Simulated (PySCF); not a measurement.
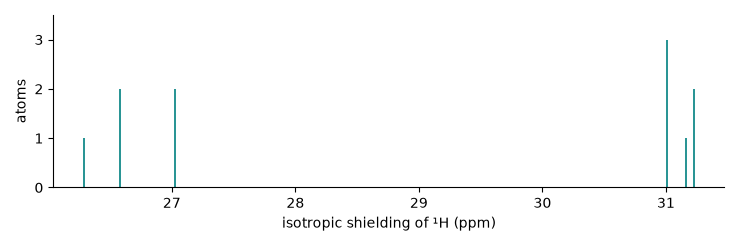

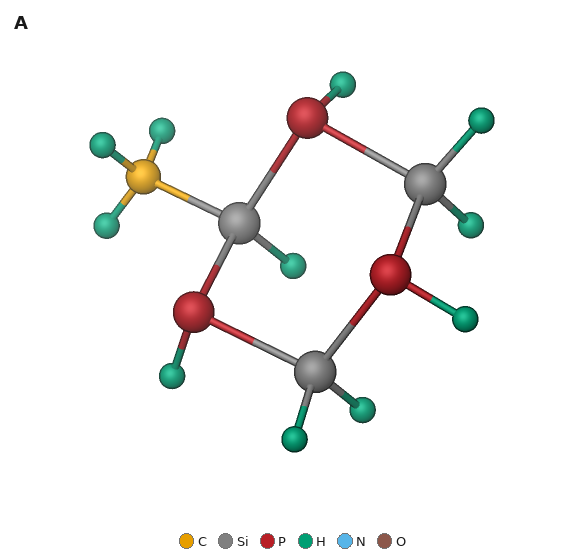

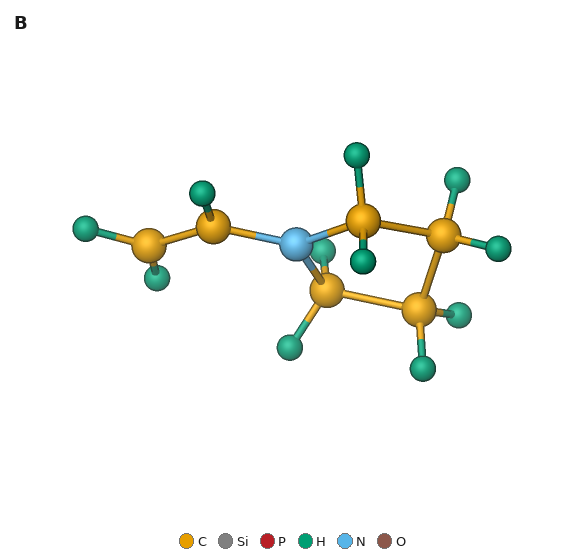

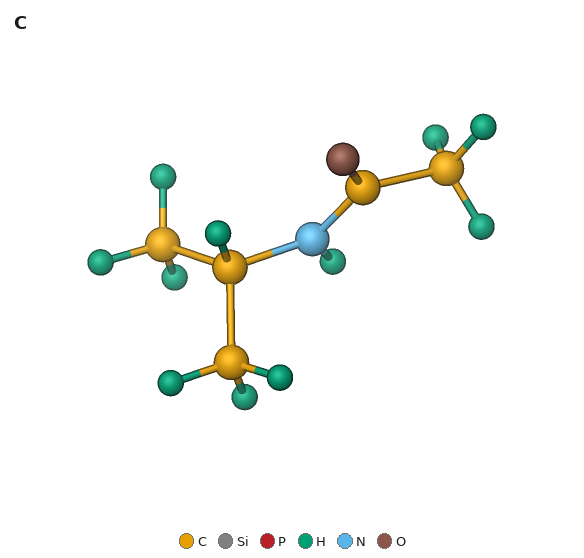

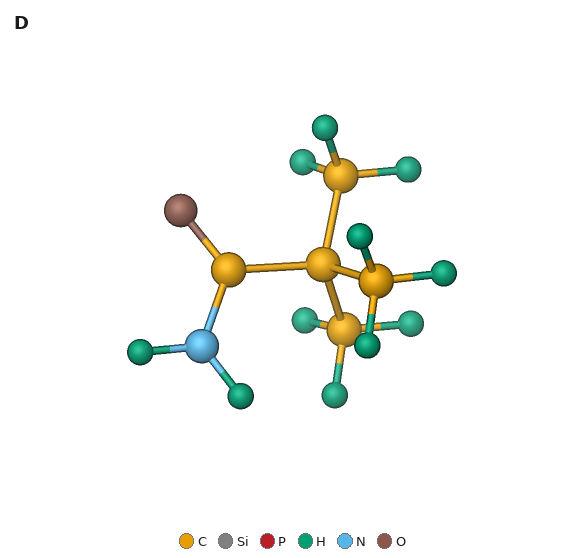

The sticks are computed shieldings of one of the molecules, for one fixed geometry (GFN2-xTB) with near-equal lines merged to their mean. Low shielding means a high chemical shift. Method: GIAO PBE0/pcSseg-1 NMR shielding, non-relativistic, gas phase (PySCF 2.14.0).

Which molecule gives this pattern?

A, `C[SiH]1P[SiH2]P[SiH2]P1`. Its 11 H atoms give lines at 26.29, 26.58 (2 atoms), 27.02 (2 atoms), 31.01 (3 atoms), 31.16, 31.23 (2 atoms) ppm.

The geometry is semi-empirical. Around P, Si such bond lengths and angles can be off by a tenth of an ångström or more and by several degrees, and values that hang on the shape move with them.

Time and hardware: 4 timed runs behind this (PBE0/pcSseg-1 NMR shielding; inputs of 18 atoms) took 22 to 36 s of wall time each, on one thread (processor not recorded).
